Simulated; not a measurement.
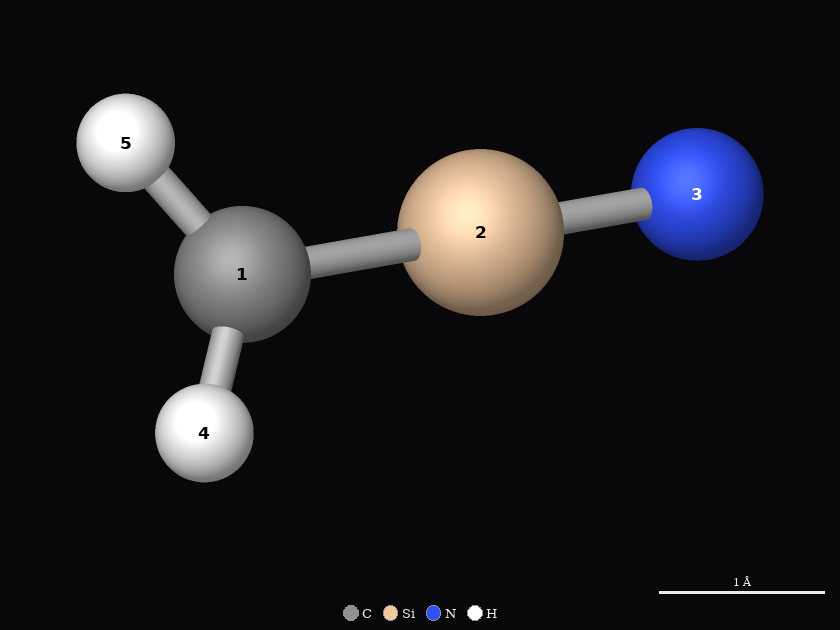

The view is orthographic, and the bar gives the scale. State: charge −1, singlet. The geometry was computed by an optimisation with PBE0-D4/def2-TZVPD. No frequency run is at hand to confirm it as a minimum.

Reconstruct the coordinates (Å) as seen: x to the right, y up, z towards the viewer, origin at the mean of the atomic positions.

```xyz
5
CH2NSi
C   -0.66  -0.12   0.41
Si   0.80   0.14  -0.50
N    2.12   0.37  -1.33
H   -0.89  -1.08   0.84
H   -1.37   0.69   0.58
```

Cost: the PBE0-D4/def2-TZVPD run behind this (5 atoms in its input) needed 17 s of wall time on 2 threads of Arm Neoverse V1. The host was shared with other jobs. The program was a development build.
